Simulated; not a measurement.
# Run report: AlGeH$_{5}$ClO$_{2}$F, geometry relaxation (part 3 of 3)

The same run, continued: AlGeH$_{5}$ClO$_{2}$F; RKS B3LYP/def2-SVP. The run did not end well. The input holds or restrains some coordinates. It belongs to a series of runs on one base structure; here: pulled along the bonds that form and break, towards end B.

Geometry of the input (Å):
```
Ge 0.0000  0.0000  0.0000
F  0.0000  0.0000  2.0300
Cl 2.0935  0.0000  -0.7393
H  -0.7300  1.2648  -0.5162
O  -0.8337  -1.4443  -0.5894
H  -1.2883  -1.9100  0.1830
O  1.0804  -1.6406  0.6527
Al 0.4764  -3.3147  0.6824
H  1.0732  -4.3766  -0.2922
H  -0.6497  -3.7201  1.6830
H  0.6544  -0.9938  1.7453
```

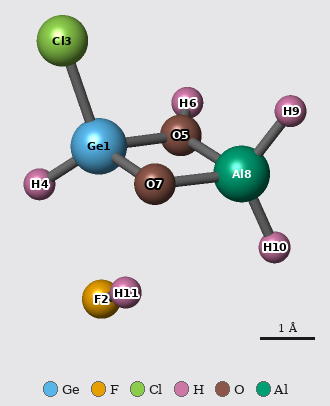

*The geometry at step 24 of the log (ball-and-stick view, seen at a tilt; atoms are numbered from 1 in the order of the input).*

### Trajectory as extended XYZ, continued
```
11
Properties=species:S:1:pos:R:3:forces:R:3 step=22 energy=-82517.88497 accepted=F
Ge    0.4836   -0.3996   -0.1334    0.2880  -0.2995   0.0519
F    -0.1750   -0.0101    2.6521    0.5265  -0.8372   0.2407
Cl    1.5314    0.0438   -1.9730   -0.0439  -0.0211   0.0108
H    -0.2115    0.8677    0.3440    0.0332  -0.0267  -0.0231
O    -0.7463   -1.7775   -0.4878   -0.1057   0.0600  -0.0862
H    -1.3777   -1.8284   -1.2224    0.1315   0.0058   0.1108
O     1.3176   -1.5714    0.8702   -0.4351   0.3914   0.0414
Al    0.3025   -3.0689    0.6004    0.0522  -0.0341  -0.0755
H     0.9051   -4.1534   -0.3878   -0.0194  -0.0001   0.0158
H    -0.5691   -3.4831    1.8614    0.0243   0.0301   0.0172
H     0.4157   -0.7543    2.7157   -0.4516   0.7314  -0.3038
11
Properties=species:S:1:pos:R:3:forces:R:3 step=24 energy=-82517.91227
Ge    0.5016   -0.3907   -0.1366    0.2525  -0.3491   0.0415
F    -0.2857   -0.1395    2.6328   -0.1276   0.0628   0.1624
Cl    1.5045    0.0172   -2.0103   -0.0277  -0.0128   0.0255
H    -0.1547    0.8961    0.3454    0.0379  -0.0252  -0.0025
O    -0.7456   -1.7558   -0.4683   -0.1069   0.0640  -0.0785
H    -1.3612   -1.8109   -1.2157    0.1245   0.0009   0.1060
O     1.3336   -1.5607    0.8708   -0.3354   0.4473  -0.0284
Al    0.3108   -3.0538    0.6095   -0.0242  -0.0407   0.0265
H     0.8727   -4.1509   -0.3878    0.0058   0.0145  -0.0014
H    -0.5312   -3.4572    1.8952    0.0297   0.0091  -0.0205
H     0.4316   -0.7291    2.7041    0.1715  -0.1708  -0.2308
11
Properties=species:S:1:pos:R:3:forces:R:3 step=25 energy=-82517.91747
Ge    0.5335   -0.3815   -0.1509    0.2505  -0.2643   0.1743
F    -0.3800   -0.2139    2.5873   -0.2955   0.1851   0.1264
Cl    1.4590   -0.0498   -2.0819   -0.0403  -0.0403   0.0610
H    -0.0341    0.9466    0.3380    0.0243  -0.0551  -0.0218
O    -0.7712   -1.7114   -0.4024    0.0905   0.0546   0.0665
H    -1.3461   -1.7830   -1.1751   -0.0286  -0.0265  -0.0765
O     1.3614   -1.5402    0.8733   -0.3550   0.3727  -0.1401
Al    0.3253   -3.0278    0.6269    0.0419  -0.0201   0.0066
H     0.8637   -4.1036   -0.4085   -0.0377   0.0179   0.0078
H    -0.4519   -3.4521    1.9449    0.0062   0.0130  -0.0193
H     0.3167   -0.8186    2.6875    0.3439  -0.2370  -0.1850
```

A run of the B3LYP/def2-SVP relaxation behind this (11 atoms in its input) lasted 81 s of wall time on 4 threads of Arm Neoverse V2, with a peak memory of 0.39 GiB. Launch command: `dft run input.yaml --threads 4 --pin off --max-ram 5120MiB --backend cpu --events-out ev --progress --plain --runs-dir out`. The host was shared, so the time is rough. The program was a development build.
